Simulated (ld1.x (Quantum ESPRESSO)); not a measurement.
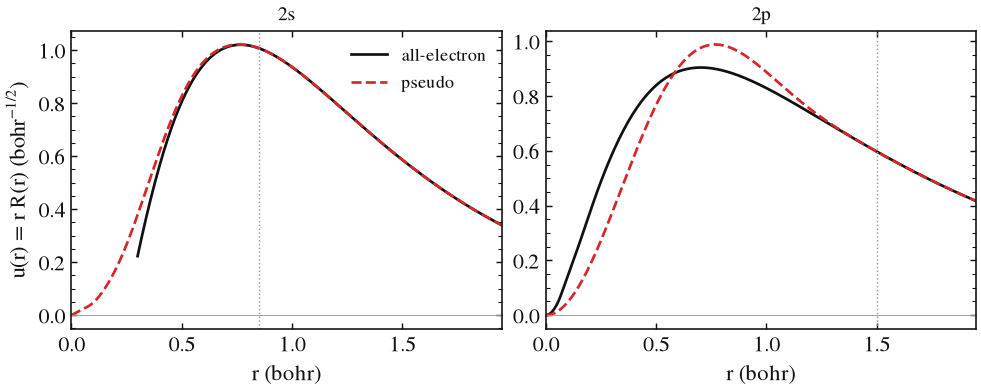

*Partial waves u(r) = r R(r), all-electron (solid) and pseudo (dashed). Dotted lines mark the matching radii. The innermost oscillations of some all-electron curves aren't drawn.*

Pseudo-waves: 2s has no node; 2p has no node.

# Pseudopotential generation: F (part 1 of 2)

- system: fluorine (F, Z = 9), core [He], reference valence 2s2 2p5, valence charge 7.
- method: RRKJ potential, LDA (PZ), scalar-relativistic, made with ld1.x (Quantum ESPRESSO) 7.5

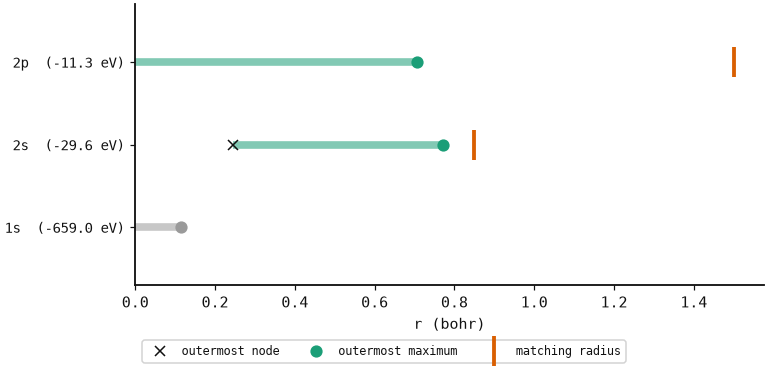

*Outer shells of the all-electron reference atom: each bar runs from the outermost node (or the nucleus) to the outermost maximum of u(r); the tick is the radius chosen for the pseudo-wave. Shells without a tick have no pseudo-wave of their own. Levels, nodes and maxima are from ld1.x, scalar-relativistic.*

- Radii against the shells: 2s: 0.85 bohr, outside the maximum; 2p: 1.50 bohr, outside the maximum.

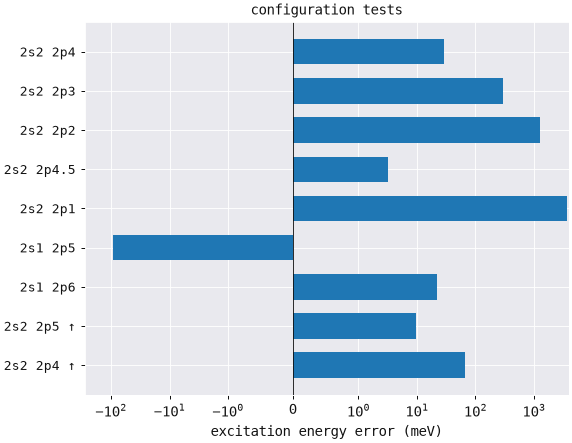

*Errors, all-electron minus pseudo, of the energies of valence configurations relative to the unpolarised reference 2s2 2p5. An arrow marks spin-polarised runs filled by Hund’s rule.*

- Worst configuration: 2s2 2p1 (charge +4): the error is +3736 meV on an all-electron energy of +204.67 eV relative to the reference, or 1.8 %.
- Errors in meV: 2s2 2p4: +29; 2s2 2p3: +299; 2s2 2p2: +1285; 2s2 2p4.5: +3.3; 2s2 2p1: +3736; 2s1 2p5: -95; 2s1 2p6: +22; 2s2 2p5 ↑: +9.8; 2s2 2p4 ↑: +67.
- Configurations within 10 meV and within 50 meV: 2 and 4 of 9. The potential isn't sound: its ghost test gives ghost state below the valence levels: s at -1355.4 eV.

Input and output of the run follow.

### The input
```
 &input
   title='F', zed=9., rel=1, dft='PZ', iswitch=3,
   config='[He] 2s2 2p5 3d-2',
   nld=3, rlderiv=1.65, eminld=-4.0, emaxld=5.0, deld=0.02
 /
 &inputp
   pseudotype=2, tm=.false., rho0=0.02, lloc=-1, rcloc=1.25,
   nlcc=.false.,
   file_pseudopw='F.UPF', file_wfcaegen='ae.wfc', file_wfcncgen='nc.wfc', file_beta='beta', file_chi='chi'
 /
3
2S  1  0   2.00   0.00  0.85  0.85  0.0
2P  2  1   5.00   0.00  1.50  1.50  0.0
3D  3  2  -2.00   0.05  1.50  1.50  0.0
 &test
   configts(1)='2s2 2p5'
 /
```

### Input of the test run
```
 &input
   title='F', zed=9., rel=1, dft='PZ', iswitch=2,
   config='[He] 2s2 2p5 3d-2'
 /
 &test
   file_pseudo='F.UPF', nconf=10,
   configts(1)='2s2 2p5',
   configts(2)='2s2 2p4',
   configts(3)='2s2 2p3',
   configts(4)='2s2 2p2',
   configts(5)='2s2 2p4.5',
   configts(6)='2s2 2p1',
   configts(7)='2s1 2p5',
   configts(8)='2s1 2p6',
   configts(9)='2s2 2p5', lsdts(9)=1,
   configts(10)='2s2 2p4', lsdts(10)=1
 /
```

Run as:
```bash
ld1.x < F.in > F.out
```

### The program's output
```
     Program LD1 v.7.5
     --------------------------- All-electron run ----------------------------

     F
     scalar relativistic calculation

     atomic number is  9.00
     dft =PZ   lsd =0 sic =0 latt =0  beta=0.20 tr2=1.0E-14
     Exchange-correlation= PZ
                           (   1   1   0   0   0   0   0)
     mesh =1105 r(mesh) =  99.76081 a.u. xmin = -7.00 dx = 0.01250
     1 Ry =  13.60569312 eV, c = 137.03599908

     n l     nl                  e(Ry)          e(Ha)          e(eV)
     1 0     1S 1( 2.00)       -48.4330       -24.2165      -658.9649
     2 0     2S 1( 2.00)        -2.1790        -1.0895       -29.6468
     2 1     2P 1( 5.00)        -0.8301        -0.4151       -11.2946

     final scf error:  9.5E-15 reached in  41 iterations

     Etot =    -198.373517 Ry,     -99.186759 Ha,   -2699.009202 eV

     Ekin =     197.868509 Ry,      98.934254 Ha,    2692.138208 eV
     Encl =    -476.124195 Ry,    -238.062097 Ha,   -6477.999679 eV
     Eh   =      99.134699 Ry,      49.567349 Ha,    1348.796291 eV
     Exc  =     -19.252531 Ry,      -9.626265 Ha,    -261.944023 eV

     normalization and overlap integrals

     s(1S/1S) =  1.000000  <r> =   0.1772  <r2> =    0.0424  r(max) =   0.1154
     s(2S/2S) =  1.000000  <r> =   1.0100  <r2> =    1.2458  r(max) =   0.7713
     s(2P/2P) =  1.000000  <r> =   1.1046  <r2> =    1.6359  r(max) =   0.7066

     ------------------------ End of All-electron run ------------------------

     --------------------- Generating NC pseudopotential ---------------------

      Generating local potential from pseudized AE potential:
      Matching radius rcloc =   1.2500

      Local pseudo, rcloc= 1.256 Estimated cut-off energy=    15.66 Ry

      Wfc   2S  rcut= 0.842  Estimated cut-off energy=       63.95 Ry
      Using 4 Bessel functions for this wfc, rho(0) = 0.020
      This function has    0 nodes for 0 < r <    0.842

      Wfc   2P  rcut= 1.496  Estimated cut-off energy=       79.61 Ry
      This function has    0 nodes for 0 < r <    1.496

      Wfc   3D  rcut= 1.496  Estimated cut-off energy=       98.49 Ry
      This function has    0 nodes for 0 < r <    1.496

     ------------------- End of pseudopotential generation -------------------

     --------------------------- All-electron run ----------------------------

     F
     scalar relativistic calculation

     atomic number is  9.00
     dft =PZ   lsd =0 sic =0 latt =0  beta=0.20 tr2=1.0E-14
     Exchange-correlation= PZ
                           (   1   1   0   0   0   0   0)
     mesh =1105 r(mesh) =  99.76081 a.u. xmin = -7.00 dx = 0.01250
     1 Ry =  13.60569312 eV, c = 137.03599908

     n l     nl                  e(Ry)          e(Ha)          e(eV)
     1 0     1S 1( 2.00)       -48.4330       -24.2165      -658.9649
     2 0     2S 1( 2.00)        -2.1790        -1.0895       -29.6468
     2 1     2P 1( 5.00)        -0.8301        -0.4151       -11.2946

     final scf error:  9.5E-15 reached in  41 iterations

     Etot =    -198.373517 Ry,     -99.186759 Ha,   -2699.009202 eV

     Ekin =     197.868509 Ry,      98.934254 Ha,    2692.138208 eV
     Encl =    -476.124195 Ry,    -238.062097 Ha,   -6477.999679 eV
     Eh   =      99.134699 Ry,      49.567349 Ha,    1348.796291 eV
     Exc  =     -19.252531 Ry,      -9.626265 Ha,    -261.944023 eV

     normalization and overlap integrals

     s(1S/1S) =  1.000000  <r> =   0.1772  <r2> =    0.0424  r(max) =   0.1154
     s(2S/2S) =  1.000000  <r> =   1.0100  <r2> =    1.2458  r(max) =   0.7713
     s(2P/2P) =  1.000000  <r> =   1.1046  <r2> =    1.6359  r(max) =   0.7066

     ------------------------ End of All-electron run ------------------------

     Computing logarithmic derivative in   1.64303
     Computing logarithmic derivative in   1.64303
     Computing the partial wave expansion
     R is outside the sphere for l=    0 j= 0.00
     R is outside the sphere for l=    1 j= 0.00
     R is outside the sphere for l=    2 j= 0.00

     ---------------------- Testing the pseudopotential ----------------------

     F
     scalar relativistic calculation

     atomic number is  9.00   valence charge is  7.00
     dft =PZ   lsd =0 sic =0 latt =0  beta=0.20 tr2=1.0E-14
     mesh =1105 r(mesh) =  99.76081 xmin = -7.00 dx = 0.01250

     n l     nl             e AE (Ry)        e PS (Ry)    De AE-PS (Ry)
     1 0     2S   1( 2.00)       -2.17900       -2.17900        0.00000
     2 1     2P   1( 5.00)       -0.83014       -0.83014        0.00000

     eps = 2.0E-17  iter =  4

     Etot =    -198.373517 Ry,     -99.186759 Ha,   -2699.009202 eV
     Etotps =   -47.077150 Ry,     -23.538575 Ha,    -640.517252 eV

     Ekin =      31.379245 Ry,      15.689623 Ha,     426.936381 eV
     Encl =     -99.946448 Ry,     -49.973224 Ha,   -1359.840697 eV
     Ehrt =      41.246892 Ry,      20.623446 Ha,     561.192551 eV
     Ecxc =      -8.581378 Ry,      -4.290689 Ha,    -116.755590 eV
     Epseu=     -11.175461 Ry,      -5.587731 Ha,    -152.049897 eV

     ---------------------- End of pseudopotential test ----------------------
```

### Output of the test run (extracts)
```
     ---------------------- Testing the pseudopotential ----------------------

     F
     scalar relativistic calculation

     atomic number is  9.00   valence charge is  7.00
     dft =PZ   lsd =0 sic =0 latt =0  beta=0.20 tr2=1.0E-14
     mesh =1105 r(mesh) =  99.76081 xmin = -7.00 dx = 0.01250

     n l     nl             e AE (Ry)        e PS (Ry)    De AE-PS (Ry)
     1 0     2S   1( 2.00)       -2.17900       -2.17900        0.00000
     2 1     2P   1( 5.00)       -0.83014       -0.83014        0.00000

     eps = 8.7E-15  iter = 16

     Etot =    -198.373517 Ry,     -99.186759 Ha,   -2699.009202 eV
     Etotps =   -47.077149 Ry,     -23.538574 Ha,    -640.517240 eV

     Ekin =      31.379246 Ry,      15.689623 Ha,     426.936398 eV
     Encl =     -99.946448 Ry,     -49.973224 Ha,   -1359.840700 eV
     Ehrt =      41.246892 Ry,      20.623446 Ha,     561.192552 eV
     Ecxc =      -8.581378 Ry,      -4.290689 Ha,    -116.755591 eV
     Epseu=     -11.175461 Ry,      -5.587731 Ha,    -152.049899 eV

     ---------------------- End of pseudopotential test ----------------------

     ---------------------- Testing the pseudopotential ----------------------

     F
     scalar relativistic calculation

     atomic number is  9.00   valence charge is  7.00
     dft =PZ   lsd =0 sic =0 latt =0  beta=0.20 tr2=1.0E-14
     mesh =1105 r(mesh) =  99.76081 xmin = -7.00 dx = 0.01250

     n l     nl             e AE (Ry)        e PS (Ry)    De AE-PS (Ry)
     1 0     2S   1( 2.00)       -3.45966       -3.46448        0.00482
     2 1     2P   1( 4.00)       -2.09141       -2.08445       -0.00696  !

     eps = 1.3E-15  iter = 10

     Etot =    -196.936241 Ry,     -98.468121 Ha,   -2679.454061 eV
     Etotps =   -45.641988 Ry,     -22.820994 Ha,    -620.990887 eV
     dEtot_ae =       1.437276 Ry
     dEtot_ps =       1.435160 Ry,   Delta E=       0.002116 Ry

     Ekin =      29.288114 Ry,      14.644057 Ha,     398.485087 eV
     Encl =     -89.825405 Ry,     -44.912702 Ha,   -1222.136895 eV
     Ehrt =      32.730352 Ry,      16.365176 Ha,     445.319123 eV
     Ecxc =      -7.542260 Ry,      -3.771130 Ha,    -102.617672 eV
     Epseu=     -10.292789 Ry,      -5.146395 Ha,    -140.040531 eV

     ---------------------- End of pseudopotential test ----------------------

     ---------------------- Testing the pseudopotential ----------------------

     F
     scalar relativistic calculation

     atomic number is  9.00   valence charge is  7.00
     dft =PZ   lsd =0 sic =0 latt =0  beta=0.20 tr2=1.0E-14
     mesh =1105 r(mesh) =  99.76081 xmin = -7.00 dx = 0.01250

     n l     nl             e AE (Ry)        e PS (Ry)    De AE-PS (Ry)
     1 0     2S   1( 2.00)       -4.96896       -4.96793       -0.00104
     2 1     2P   1( 3.00)       -3.60977       -3.57096       -0.03880  !

     eps = 6.7E-16  iter =  9

     Etot =    -194.105637 Ry,     -97.052818 Ha,   -2640.941730 eV
     Etotps =   -42.831244 Ry,     -21.415622 Ha,    -582.748762 eV
     dEtot_ae =       4.267880 Ry
     dEtot_ps =       4.245905 Ry,   Delta E=       0.021976 Ry

     Ekin =      25.793533 Ry,      12.896766 Ha,     350.938890 eV
     Encl =     -77.696705 Ry,     -38.848352 Ha,   -1057.117524 eV
     Ehrt =      24.148470 Ry,      12.074235 Ha,     328.556670 eV
     Ecxc =      -6.297299 Ry,      -3.148649 Ha,     -85.679113 eV
     Epseu=      -8.779243 Ry,      -4.389621 Ha,    -119.447685 eV

     ---------------------- End of pseudopotential test ----------------------

     ---------------------- Testing the pseudopotential ----------------------

     F
     scalar relativistic calculation

     atomic number is  9.00   valence charge is  7.00
     dft =PZ   lsd =0 sic =0 latt =0  beta=0.20 tr2=1.0E-14
     mesh =1105 r(mesh) =  99.76081 xmin = -7.00 dx = 0.01250

     n l     nl             e AE (Ry)        e PS (Ry)    De AE-PS (Ry)
     1 0     2S   1( 2.00)       -6.67045       -6.63866       -0.03179  !
     2 1     2P   1( 2.00)       -5.35372       -5.23803       -0.11569  !

     eps = 1.6E-16  iter =  9

     Etot =    -189.641922 Ry,     -94.820961 Ha,   -2580.209791 eV
     Etotps =   -38.440014 Ry,     -19.220007 Ha,    -523.003037 eV
     dEtot_ae =       8.731596 Ry
     dEtot_ps =       8.637135 Ry,   Delta E=       0.094461 Ry

     Ekin =      20.926054 Ry,      10.463027 Ha,     284.713470 eV
     Encl =     -64.024066 Ry,     -32.012033 Ha,    -871.091791 eV
     Ehrt =      16.224064 Ry,       8.112032 Ha,     220.739639 eV
     Ecxc =      -4.929365 Ry,      -2.464683 Ha,     -67.067432 eV
     Epseu=      -6.636701 Ry,      -3.318351 Ha,     -90.296922 eV

     ---------------------- End of pseudopotential test ----------------------

     ---------------------- Testing the pseudopotential ----------------------

     F
     scalar relativistic calculation

     atomic number is  9.00   valence charge is  7.00
     dft =PZ   lsd =0 sic =0 latt =0  beta=0.20 tr2=1.0E-14
     mesh =1105 r(mesh) =  99.76081 xmin = -7.00 dx = 0.01250

     n l     nl             e AE (Ry)        e PS (Ry)    De AE-PS (Ry)
     1 0     2S   1( 2.00)       -2.78735       -2.79028        0.00293
     2 1     2P   1( 4.50)       -1.42572       -1.42416       -0.00156

     eps = 9.6E-16  iter = 14

     Etot =    -197.812697 Ry,     -98.906349 Ha,   -2691.378856 eV
     Etotps =   -46.516569 Ry,     -23.258284 Ha,    -632.890161 eV
     dEtot_ae =       0.560820 Ry
     dEtot_ps =       0.560580 Ry,   Delta E=       0.000240 Ry

     Ekin =      30.508861 Ry,      15.254430 Ha,     415.094198 eV
     Encl =     -95.174539 Ry,     -47.587270 Ha,   -1294.915576 eV
     Ehrt =      37.054218 Ry,      18.527109 Ha,     504.148312 eV
     Ecxc =      -8.093583 Ry,      -4.046792 Ha,    -110.118809 eV
     Epseu=     -10.811525 Ry,      -5.405762 Ha,    -147.098287 eV

     ---------------------- End of pseudopotential test ----------------------
```

(Continued in part 2.) Outcome of the run: generated, with a ghost state.

Timing: the run behind this took 1.1 s of wall time on one thread (processor not recorded).
